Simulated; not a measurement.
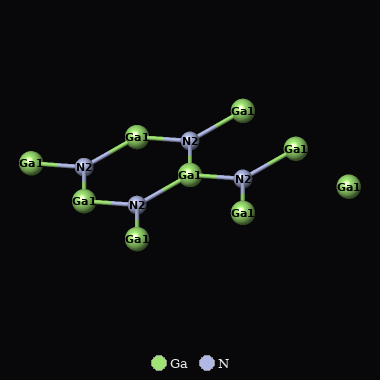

The system is O on a two-dimensional sheet of GaN of the honeycomb type (2 atoms of substrate and one adsorbate in a 1 × 1 cell); the picture shows it without the atoms that are moved over the map. O is moved over the surface cell; relaxed at each place: the height of the adsorbate's atoms; substrate rigid; the origin of the map has the adsorbate above Ga1. Places are given modulo a cell vector. The map is drawn in real space over the plane of the surface. The grid has 6 × 6 points; 10 points were computed and 26 follow by symmetry. Energies: eV, counted from the lowest grid point. Energies and slopes of some neighbouring points disagree (a jump in structure or state, or too coarse a mesh). The magnetic moment jumps between some neighbouring points. With one adsorbate in each 1 × 1 cell, its nearest image is 3.2 Å away, so neighbouring adsorbates interact. Method: DFT PBE+D3(BJ), scalar-relativistic, plane waves, PAW. Settings: cutoff 420 eV, k-mesh 9×9×1, gaussian smearing 0.05 eV, spin-polarised.

Range: position of O3 along the first surface vector from 0.000 to 0.833; position of O3 along the second surface vector from 0.000 to 0.833.

Q: What will the energy surface look like?

A: The lowest grid point is at (1/6, 3/6) of the cell vectors [nearest 1 N at 1.49 Å]. The highest grid point, a sixfold hollow (Ga–Ga–Ga–N–N–N), (4/6, 2/6) of the cell vectors, lies 1.63 eV above the lowest. At the lowest point the adsorbate has 1 N at 1.49 Å as nearest neighbours, at the highest 3 Ga at 2.58 Å and 3 N at 2.58 Å. Its relaxed height above the top atom is 1.39 Å at the lowest and 1.79 Å at the highest point.

```tsv
second ↓, first →	0/6	1/6	2/6	3/6	4/6	5/6
5/6	1.28	0.51	0.00	0.00	0.51	1.28
4/6	0.72	0.00	0.55	0.00	0.72	1.36
3/6	0.26	0.00	0.00	0.26	1.50	1.50
2/6	0.72	0.51	0.72	1.50	1.63	1.50
1/6	1.28	1.28	1.36	1.50	1.50	1.36
0/6	1.25	1.28	0.72	0.26	0.72	1.28
```

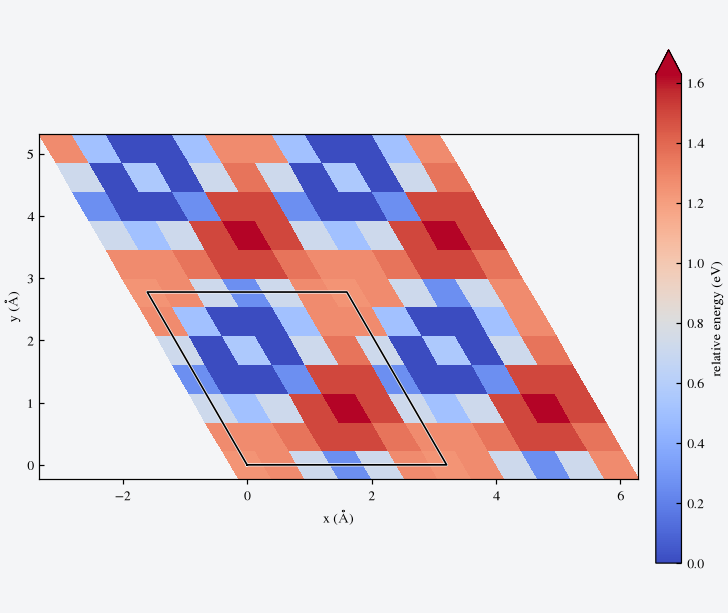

Drawn: one coloured cell a grid point, the outline of one cell of the 2 × 2 shown, one colour for all values above the top of the scale.

Each point was launched as `dft run input.yaml --threads 1 --pin off --max-ram 3072MiB --backend cpu --events-out ev --progress --plain --runs-dir out`. The whole map (10 points run) took 9.8 min on 1 thread of Intel(R) Xeon(R) 6975P-C (Granite Rapids) (shared host).

PAW datasets: the set soft_1.
